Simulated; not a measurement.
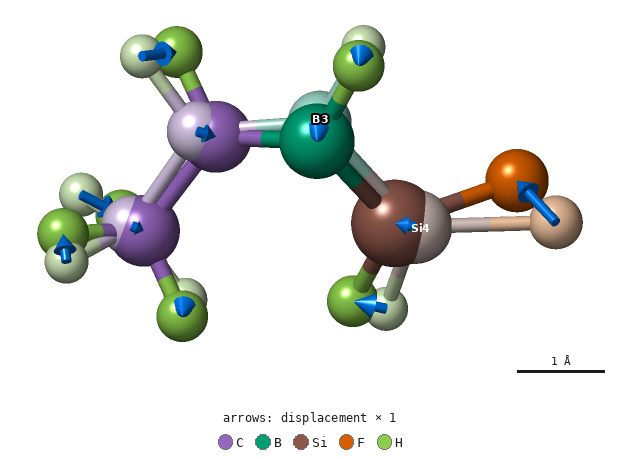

This is a relaxation of C$_{2}$H$_{6}$BFSi. The starting structure is drawn faded, the final one solid; blue arrows show the displacements, at their true length. The two geometries are superimposed by the best rigid fit.

Style: ball-and-stick. Shown from a free direction.

The start comes from PBE-D4/def2-SVP.

The calculation used RKS PBE0-D4/def2-TZVP. Set-up: force threshold 0.005 eV/Å; at most 150 steps.

### What did the optimiser do to the structure, and how much energy did it gain?

Over 19 accepted moves (21 points after the start) the energy falls by 10.2 kJ/mol. Largest force component: 1.2 eV/Å at the start, 0.0049 eV/Å at the end. The line search rejected the trial steps at points 7, 11 of the run, counted from 0. The atom that moves furthest after the best rigid fit is the F atom (0.82 Å). Largest moves by element: F 0.82 Å, H 0.60 Å, B 0.46 Å, Si 0.24 Å, C 0.24 Å. Some distances before and after: C–Si 2.819 → 2.355 Å, F–Si 1.639 → 1.599 Å, H–Si 1.509 → 1.478 Å, B–Si 1.904 → 1.876 Å. Among the angles between lasting bonds that change: C–B–Si 112.2° → 88.7°, Si–B–H 119.6° → 124.3°, B–Si–F 124.8° → 120.7°. The run took 75 s on 4 threads of Arm Neoverse V1, on a shared host.
